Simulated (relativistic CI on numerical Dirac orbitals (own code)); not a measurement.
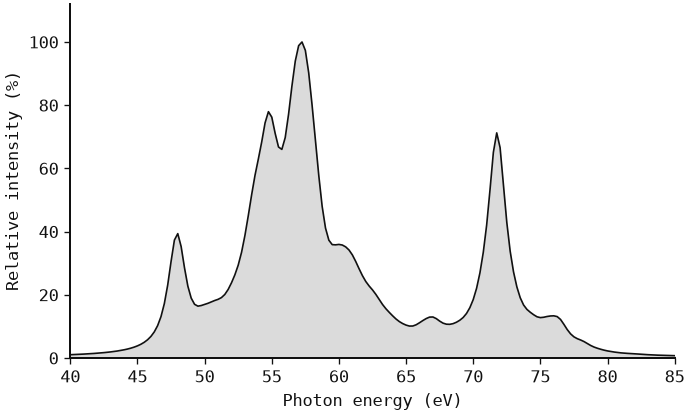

O₂,₃ X-ray absorption of Ir VI (Ir⁵⁺), [Xe] 4f¹⁴ 5d⁴, in a field of D3d symmetry with 10Dq = 47,050, Dσ = 510, Dτ = 100 cm⁻¹. Multiplet model: relativistic Dirac–Coulomb–Breit theory, one configuration a step, Slater integrals scaled by 0.8, 300 K, Voigt broadening (Lorentzian 1.5 eV, Gaussian 0.3 eV full widths), computed with a radial Dirac CI code.

Q: Give the peaks, the centroid and the ground-state spin.

A: The main maxima lie at 48.0 eV (39), 54.8 eV (78), 57.2 eV (100), 66.9 eV (13) and 71.8 eV (71), heights in % of the largest; the centroid is at 59.9 eV. The ground state has S = 1.00.

Limits of the model: free-ion energies, so absolute edge positions are off by a few eV from solids; core and valence shell share one n, so the strongest features autoionise and are far broader and can lie several eV off in experiment.
